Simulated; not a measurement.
## Nudged elastic band, with input and output: Si2H6

The run: nudged elastic band of Si2H6. Method and program: RKS PBE/def2-SVP.

It belongs to a series of runs on one base structure; here: band between the two ends. Figures and captions count atoms from 1; the log counts them from 0 in places.

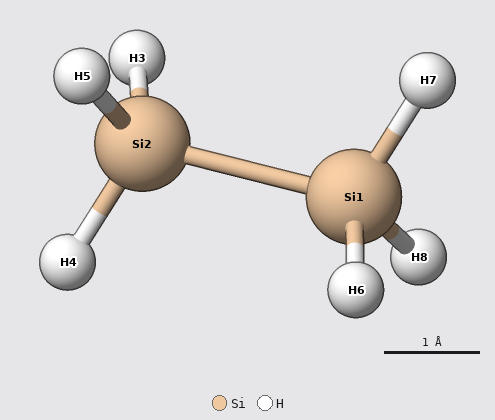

Figure 1. The input geometry (ball-and-stick view, seen at a tilt; atoms are numbered from 1 in the order of the input). Bond lengths as drawn: H–Si 1.51 Å and Si–Si 2.36 Å.

The input:
```yaml
crystal:
  periodic: [false, false, false]
  atoms:
    - { symbol: Si, position_ang: [0.352496, 0.012476, -0.041347] }
    - { symbol: Si, position_ang: [1.019276, -0.013912, 2.217294] }
    - { symbol: H, position_ang: [-0.153783, -0.281837, 3.121787] }
    - { symbol: H, position_ang: [2.050544, -1.088743, 2.43578] }
    - { symbol: H, position_ang: [1.621884, 1.314179, 2.590653] }
    - { symbol: H, position_ang: [1.560348, 0.183072, -0.923515] }
    - { symbol: H, position_ang: [-0.596482, 1.152139, -0.299832] }
    - { symbol: H, position_ang: [-0.332083, -1.277374, -0.406922] }
basis:
  gaussian: { orbitals: def2-SVP }
hamiltonian:
  xc: pbe
neb:
  order_check: false
  images: 9
  f_tol: 0.05
  max_iterations: 60
  final_atoms:
    - { symbol: Si, position_ang: [0.35407845, 0.01056486, -0.04673123] }
    - { symbol: Si, position_ang: [1.02319707, -0.01005532, 2.22118133] }
    - { symbol: H, position_ang: [0.29314606, -1.08744166, 2.9789922] }
    - { symbol: H, position_ang: [2.5023343, -0.27300744, 2.32485421] }
    - { symbol: H, position_ang: [0.72791023, 1.31513148, 2.87280461] }
    - { symbol: H, position_ang: [1.3534288, -0.73422485, -0.89163437] }
    - { symbol: H, position_ang: [0.25946979, 1.42473917, -0.55550797] }
    - { symbol: H, position_ang: [-0.99136469, -0.64570623, -0.21006078] }
  initial_path:
    images:
      - { positions_ang: [[0.352496, 0.012476, -0.041347], [1.019276, -0.013912, 2.217294], [-0.153783, -0.281837, 3.121787], [2.050544, -1.088743, 2.43578], [1.621884, 1.314179, 2.590653], [1.560348, 0.183072, -0.923515], [-0.596482, 1.152139, -0.299832], [-0.332083, -1.277374, -0.406922]] }
      - { positions_ang: [[0.28357233, 0.01150575, -0.03406509], [1.07598609, -0.01245913, 2.18170152], [-0.12609197, -0.30891218, 3.00026344], [2.10227268, -1.0600235, 2.45406058], [1.61831659, 1.31772268, 2.58021573], [1.5815115, 0.1479826, -0.72444007], [-0.61252262, 1.16217091, -0.33736921], [-0.4008446, -1.25798714, -0.4264689]] }
      - { positions_ang: [[0.21464865, 0.01053549, -0.02678318], [1.13269617, -0.01100625, 2.14610904], [-0.09840093, -0.33598735, 2.87873987], [2.15400137, -1.03130399, 2.47234117], [1.61474917, 1.32126635, 2.56977845], [1.602675, 0.11289321, -0.52536513], [-0.62856324, 1.17220282, -0.37490642], [-0.46960619, -1.23860027, -0.44601581]] }
      - { positions_ang: [[0.14572498, 0.00956524, -0.01950127], [1.18940626, -0.00955338, 2.11051656], [-0.0707099, -0.36306253, 2.75721631], [2.20573005, -1.00258449, 2.49062175], [1.61118176, 1.32481003, 2.55934118], [1.6238385, 0.07780381, -0.3262902], [-0.64460386, 1.18223473, -0.41244363], [-0.53836779, -1.21921341, -0.46556271]] }
      - { positions_ang: [[0.0768013, 0.00859498, -0.01221936], [1.24611635, -0.00810051, 2.07492408], [-0.04301887, -0.39013771, 2.63569275], [2.25745873, -0.97386499, 2.50890234], [1.60761434, 1.32835371, 2.54890391], [1.645002, 0.04271441, -0.12721527], [-0.66064447, 1.19226664, -0.44998084], [-0.60712939, -1.19982654, -0.48510961]] }
      - { positions_ang: [[0.00787763, 0.00762473, -0.00493745], [1.30282644, -0.00664764, 2.0393316], [-0.01532783, -0.41721288, 2.51416918], [2.30918741, -0.94514548, 2.52718292], [1.60404693, 1.33189738, 2.53846663], [1.6661655, 0.00762501, 0.07185967], [-0.67668509, 1.20229855, -0.48751804], [-0.67589098, -1.18043968, -0.50465651]] }
      - { positions_ang: [[0.07711779, 0.00821276, -0.01329621], [1.24690056, -0.00732917, 2.07570155], [0.04636695, -0.55125864, 2.60713379], [2.34781679, -0.81071788, 2.48671718], [1.42881959, 1.3285442, 2.60533423], [1.60361816, -0.14074496, -0.12083914], [-0.48945412, 1.24678668, -0.50111603], [-0.73898572, -1.07349299, -0.44573737]] }
      - { positions_ang: [[0.14635795, 0.00880078, -0.02165496], [1.19097469, -0.00801071, 2.1120715], [0.10806172, -0.68530439, 2.70009839], [2.38644617, -0.67629027, 2.44625144], [1.25359225, 1.32519102, 2.67220182], [1.54107082, -0.28911493, -0.31353795], [-0.30222314, 1.2912748, -0.51471401], [-0.80208047, -0.9665463, -0.38681822]] }
      - { positions_ang: [[0.21559812, 0.00938881, -0.03001372], [1.13504882, -0.00869225, 2.14844144], [0.1697565, -0.81935015, 2.79306299], [2.42507554, -0.54186266, 2.4057857], [1.07836491, 1.32183784, 2.73906942], [1.47852348, -0.43748491, -0.50623676], [-0.11499216, 1.33576292, -0.528312], [-0.86517521, -0.85959961, -0.32789907]] }
      - { positions_ang: [[0.28483828, 0.00997684, -0.03837248], [1.07912294, -0.00937378, 2.18481139], [0.23145128, -0.95339591, 2.8860276], [2.46370492, -0.40743505, 2.36531995], [0.90313757, 1.31848466, 2.80593701], [1.41597614, -0.58585488, -0.69893556], [0.07223882, 1.38025104, -0.54190998], [-0.92826995, -0.75265292, -0.26897993]] }
      - { positions_ang: [[0.35407845, 0.01056486, -0.04673123], [1.02319707, -0.01005532, 2.22118133], [0.29314606, -1.08744166, 2.9789922], [2.5023343, -0.27300744, 2.32485421], [0.72791023, 1.31513148, 2.87280461], [1.3534288, -0.73422485, -0.89163437], [0.25946979, 1.42473917, -0.55550797], [-0.99136469, -0.64570623, -0.21006078]] }
```

Machine: 1 thread of AMD EPYC (Zen 3), 192 GiB of memory available, shared host.

Launch command:
```bash
dft run input.yaml --threads 1 --pin off --max-ram 2048MiB --backend cpu --events-out ev --progress --plain --runs-dir out
```

What the program printed:
```
Engine: dft, x86_64-unknown-linux-gnu
Functional definition: PBE
  parameter kappa = 0.804
  parameter beta = 0.06672455060314922
  exchange = pbe_x(kappa = kappa, mu = beta*pi^2/3)
  correlation = pbe_c(beta = beta)
740 factors; their error is unknown
mean field evaluation 1: about -15838.0198 eV, gradient 1.4e1 eV
mean field evaluation 2: about -15838.7766 eV, gradient 5.4e0 eV
mean field evaluation 4: about -15838.9104 eV, gradient 8.1e-2 eV
mean field evaluation 8: about -15838.8429 eV, gradient 2.7e-3 eV
mean field -15838.84287225 eV, -582.0667396018 hartree, gradient 1.4e-5 eV, S^2 0.000000; 0 other end points of the search recorded, 0 dependent functions left out
the calculation of the forces begins
reference -15838.84290592 eV, -582.0667408394 hartree; 17, 17 occupied and 49, 49 virtual orbitals, 740 factors
740 factors; their error is unknown
mean field evaluation 16: about -15838.8824 eV, gradient 1.5e-1 eV
mean field -15838.81415339 eV, -582.0656842032 hartree, gradient 1.6e-5 eV, S^2 0.000000; 0 other end points of the search recorded, 0 dependent functions left out
[... from here on the field's lines of each further geometry are left out, up to the last ...]
NEB iter   1: max|band force component| = 2.718e0 eV/Å  barrier→ = 2.9043 eV  barrier← = 2.8756 eV  Δτ_max = 0.2000 Å  (238 SCF iters)
NEB iter   2: max|band force component| = 1.955e0 eV/Å  barrier→ = 1.5279 eV  barrier← = 1.4992 eV  Δτ_max = 0.2000 Å  (216 SCF iters)
NEB iter   3: max|band force component| = 1.858e0 eV/Å  barrier→ = 0.9171 eV  barrier← = 0.8884 eV  Δτ_max = 0.1979 Å  (211 SCF iters)
NEB iter   4: max|band force component| = 9.603e-1 eV/Å  barrier→ = 0.3499 eV  barrier← = 0.3212 eV  Δτ_max = 0.1971 Å  (212 SCF iters)
NEB iter   5: max|band force component| = 5.089e-1 eV/Å  barrier→ = 0.1240 eV  barrier← = 0.0953 eV  Δτ_max = 0.1971 Å  (210 SCF iters)
NEB iter   6: max|band force component| = 1.812e-1 eV/Å  barrier→ = 0.0494 eV  barrier← = 0.0206 eV  CI = image 5  Δτ_max = 0.1086 Å  (208 SCF iters)
NEB iter   7: max|band force component| = 9.905e-2 eV/Å  barrier→ = 0.0423 eV  barrier← = 0.0136 eV  CI = image 7  Δτ_max = 0.0406 Å  (208 SCF iters)
the calculation of the forces begins
reference -15838.80783457 eV, -582.0654519911 hartree; 17, 17 occupied and 49, 49 virtual orbitals, 740 factors
740 factors; their error is unknown
mean field -15838.80276748 eV, -582.0652657788 hartree, gradient 8.0e-6 eV, S^2 0.000000; 1 other end points of the search recorded, 0 dependent functions left out
the calculation of the forces begins
reference -15838.80280106 eV, -582.0652670127 hartree; 17, 17 occupied and 49, 49 virtual orbitals, 740 factors
NEB iter   8: max|band force component| = 2.717e-2 eV/Å  barrier→ = 0.0401 eV  barrier← = 0.0114 eV  CI = image 7  Δτ_max = 0.0000 Å  (387 SCF iters)
```

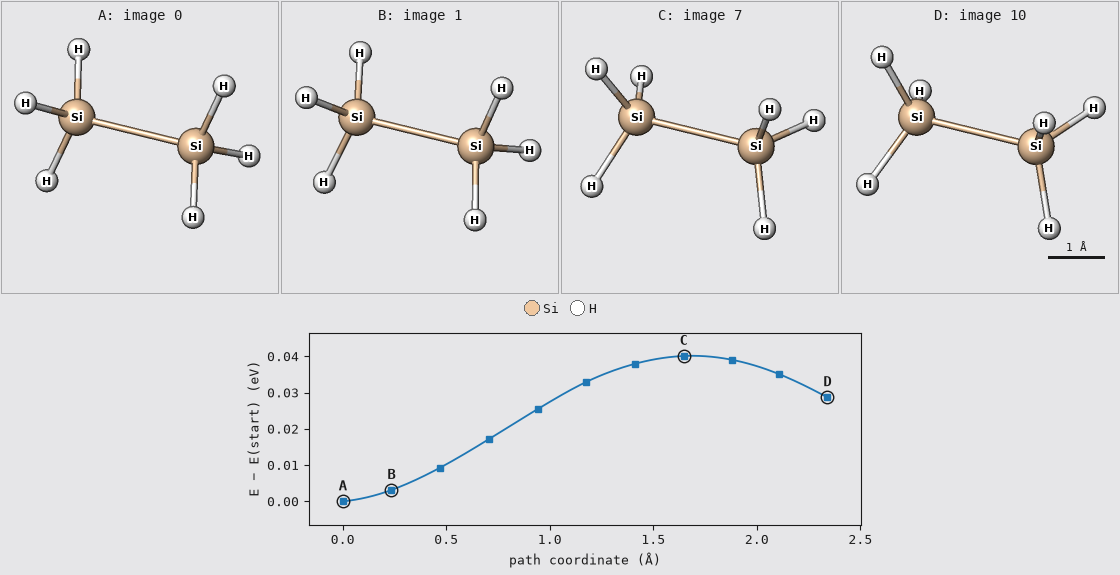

Figure 2. Images of the last band (counted from 0; ball-and-stick, seen at a tilt) above the energy along the path; the line is a cubic interpolation that uses the forces. The highest image is number 7, 0.040 eV above the start and 0.011 eV above the end (the climbing image); the end lies 0.029 eV above the start. The path is 2.34 Å long. The band converged in 8 iterations.

```
Total energy: -15838.80280106 eV, -582.0652670127 hartree
Atom 0 at     0.359351     0.003171    -0.048115 Å, force    -0.023874     0.012709    -0.008842 eV/Å
Atom 1 at     1.024135    -0.004833     2.221205 Å, force     0.013250     0.020494     0.005761 eV/Å
Atom 2 at     0.104760    -0.873153     3.036126 Å, force    -0.011514    -0.011399     0.011246 eV/Å
Atom 3 at     2.426712    -0.532756     2.363438 Å, force     0.002634    -0.003770    -0.002027 eV/Å
Atom 4 at     0.983210     1.390555     2.786006 Å, force     0.001650    -0.004328    -0.000697 eV/Å
Atom 5 at     1.472884    -0.488396    -0.932560 Å, force     0.015548    -0.003270    -0.005934 eV/Å
Atom 6 at    -0.013581     1.396096    -0.482947 Å, force     0.003464    -0.007033     0.001720 eV/Å
Atom 7 at    -0.835272    -0.890684    -0.249257 Å, force    -0.001158    -0.003403    -0.001229 eV/Å
Dipole moment:     0.001394    -0.000963     0.000123 e Å
this run last wrote the band of iteration 8 to [file]
```

The last band as extended XYZ (Å, eV, eV/Å):
```
8
Properties=species:S:1:pos:R:3:forces:R:3 image=0 energy=-15838.84287
Si    0.3525    0.0125   -0.0413    0.0063   0.0010   0.0149
Si    1.0193   -0.0139    2.2173    0.0001   0.0000  -0.0154
H    -0.1538   -0.2818    3.1218   -0.0088   0.0024  -0.0031
H     2.0505   -1.0887    2.4358    0.0022  -0.0049   0.0075
H     1.6219    1.3142    2.5907    0.0061   0.0030   0.0070
H     1.5603    0.1831   -0.9235    0.0012   0.0035  -0.0132
H    -0.5965    1.1521   -0.2998   -0.0065   0.0013   0.0023
H    -0.3321   -1.2774   -0.4069   -0.0006  -0.0063   0.0000
8
Properties=species:S:1:pos:R:3:forces:R:3 image=1 energy=-15838.83973
Si    0.3575    0.0124   -0.0430   -0.0024  -0.0017   0.0021
Si    1.0233   -0.0112    2.2165    0.0005  -0.0018  -0.0019
H    -0.1405   -0.3731    3.1006   -0.0036   0.0081   0.0015
H     2.1188   -1.0225    2.4274   -0.0048  -0.0064   0.0023
H     1.5352    1.3438    2.6273    0.0084  -0.0002  -0.0030
H     1.5618    0.0861   -0.9436    0.0025   0.0091  -0.0006
H    -0.5215    1.2034   -0.3182   -0.0074  -0.0030   0.0023
H    -0.4125   -1.2389   -0.3729    0.0069  -0.0041  -0.0027
8
Properties=species:S:1:pos:R:3:forces:R:3 image=2 energy=-15838.83356
Si    0.3585    0.0097   -0.0441   -0.0009  -0.0023  -0.0020
Si    1.0227   -0.0084    2.2175   -0.0027  -0.0031   0.0008
H    -0.1157   -0.4612    3.0928   -0.0038   0.0118   0.0023
H     2.1820   -0.9487    2.4147   -0.0061  -0.0096   0.0032
H     1.4433    1.3699    2.6536    0.0129  -0.0001  -0.0043
H     1.5643   -0.0136   -0.9456    0.0007   0.0132   0.0002
H    -0.4422    1.2485   -0.3462   -0.0108  -0.0048   0.0029
H    -0.4907   -1.1960   -0.3489    0.0107  -0.0052  -0.0031
8
Properties=species:S:1:pos:R:3:forces:R:3 image=3 energy=-15838.82571
Si    0.3578    0.0049   -0.0452    0.0054   0.0001  -0.0063
Si    1.0215   -0.0057    2.2192   -0.0045  -0.0009   0.0046
H    -0.0819   -0.5454    3.0905   -0.0022   0.0148  -0.0042
H     2.2415   -0.8683    2.4038   -0.0060  -0.0136   0.0031
H     1.3506    1.3909    2.6757    0.0133  -0.0015  -0.0048
H     1.5602   -0.1142   -0.9443   -0.0029   0.0143   0.0039
H    -0.3602    1.2862   -0.3759   -0.0141  -0.0041   0.0039
H    -0.5673   -1.1484   -0.3299    0.0111  -0.0091  -0.0004
8
Properties=species:S:1:pos:R:3:forces:R:3 image=4 energy=-15838.81743
Si    0.3567   -0.0010   -0.0464    0.0085   0.0027   0.0010
Si    1.0218   -0.0022    2.2213    0.0029   0.0062  -0.0096
H    -0.0413   -0.6242    3.0874   -0.0067   0.0118  -0.0034
H     2.2971   -0.7837    2.3954   -0.0104  -0.0114   0.0020
H     1.2585    1.4076    2.6949    0.0128  -0.0054  -0.0018
H     1.5471   -0.2170   -0.9435   -0.0012   0.0127   0.0056
H    -0.2759    1.3171   -0.4063   -0.0144  -0.0054   0.0050
H    -0.6419   -1.0966   -0.3088    0.0085  -0.0113   0.0012
8
Properties=species:S:1:pos:R:3:forces:R:3 image=5 energy=-15838.80992
Si    0.3540   -0.0081   -0.0471    0.0181   0.0076   0.0166
Si    1.0245    0.0013    2.2232   -0.0144   0.0001  -0.0271
H     0.0055   -0.6995    3.0849    0.0175   0.0236  -0.0171
H     2.3505   -0.6952    2.3846   -0.0203  -0.0054   0.0055
H     1.1684    1.4200    2.7082    0.0115  -0.0132   0.0098
H     1.5260   -0.3201   -0.9409   -0.0111   0.0104   0.0093
H    -0.1909    1.3420   -0.4337   -0.0100  -0.0152   0.0029
H    -0.7158   -1.0404   -0.2853    0.0086  -0.0079  -0.0001
8
Properties=species:S:1:pos:R:3:forces:R:3 image=6 energy=-15838.80492
Si    0.3563   -0.0033   -0.0479    0.0029   0.0092   0.0025
Si    1.0253   -0.0024    2.2224    0.0005   0.0084  -0.0129
H     0.0555   -0.7888    3.0643   -0.0012   0.0092  -0.0057
H     2.3926   -0.6143    2.3749   -0.0048  -0.0067  -0.0011
H     1.0754    1.4090    2.7448    0.0071  -0.0068   0.0070
H     1.4993   -0.4045   -0.9425    0.0020   0.0066   0.0092
H    -0.1038    1.3720   -0.4549   -0.0051  -0.0104   0.0011
H    -0.7783   -0.9678   -0.2673   -0.0013  -0.0095  -0.0001
8
Properties=species:S:1:pos:R:3:forces:R:3 image=7 energy=-15838.80277
Si    0.3594    0.0032   -0.0481   -0.0239   0.0127  -0.0088
Si    1.0241   -0.0048    2.2212    0.0132   0.0205   0.0058
H     0.1048   -0.8732    3.0361   -0.0115  -0.0114   0.0112
H     2.4267   -0.5328    2.3634    0.0026  -0.0038  -0.0020
H     0.9832    1.3906    2.7860    0.0016  -0.0043  -0.0007
H     1.4729   -0.4884   -0.9326    0.0155  -0.0033  -0.0059
H    -0.0136    1.3961   -0.4829    0.0035  -0.0070   0.0017
H    -0.8353   -0.8907   -0.2493   -0.0012  -0.0034  -0.0012
8
Properties=species:S:1:pos:R:3:forces:R:3 image=8 energy=-15838.80379
Si    0.3569    0.0068   -0.0484   -0.0207   0.0084   0.0062
Si    1.0254   -0.0073    2.2213    0.0044   0.0070  -0.0011
H     0.1655   -0.9513    3.0185    0.0009  -0.0059   0.0014
H     2.4592   -0.4482    2.3484    0.0033   0.0015  -0.0013
H     0.8989    1.3695    2.8181   -0.0063  -0.0041  -0.0015
H     1.4356   -0.5710   -0.9242    0.0098  -0.0069  -0.0039
H     0.0740    1.4133   -0.5060    0.0083  -0.0045  -0.0011
H    -0.8934   -0.8118   -0.2339    0.0004   0.0046   0.0012
8
Properties=species:S:1:pos:R:3:forces:R:3 image=9 energy=-15838.80780
Si    0.3546    0.0066   -0.0471   -0.0061   0.0042   0.0058
Si    1.0272   -0.0077    2.2202    0.0006   0.0039  -0.0041
H     0.2308   -1.0194    3.0003    0.0052  -0.0090  -0.0001
H     2.4866   -0.3583    2.3371    0.0034   0.0079  -0.0012
H     0.8128    1.3473    2.8408   -0.0087  -0.0031   0.0035
H     1.3932   -0.6555   -0.9124    0.0003  -0.0105  -0.0006
H     0.1631    1.4198   -0.5300    0.0100  -0.0005  -0.0040
H    -0.9461   -0.7329   -0.2151   -0.0047   0.0071   0.0006
8
Properties=species:S:1:pos:R:3:forces:R:3 image=10 energy=-15838.81415
Si    0.3541    0.0106   -0.0467    0.0032   0.0011   0.0132
Si    1.0232   -0.0101    2.2212   -0.0027  -0.0001  -0.0116
H     0.2931   -1.0874    2.9790    0.0114  -0.0038  -0.0073
H     2.5023   -0.2730    2.3249   -0.0014   0.0133   0.0036
H     0.7279    1.3151    2.8728   -0.0117  -0.0094  -0.0005
H     1.3534   -0.7342   -0.8916   -0.0094  -0.0096  -0.0007
H     0.2595    1.4247   -0.5555    0.0126  -0.0043  -0.0021
H    -0.9914   -0.6457   -0.2101   -0.0020   0.0128   0.0052
```

Summary:

| quantity | value |
| --- | --- |
| outcome | converged |
| highest image above the start | 0.040 eV |
| highest image above the end | 0.011 eV |
| wall time | 100 s |
| peak memory | 0.13 GiB |

Whether the highest image is a saddle point, and of what order, was not checked.
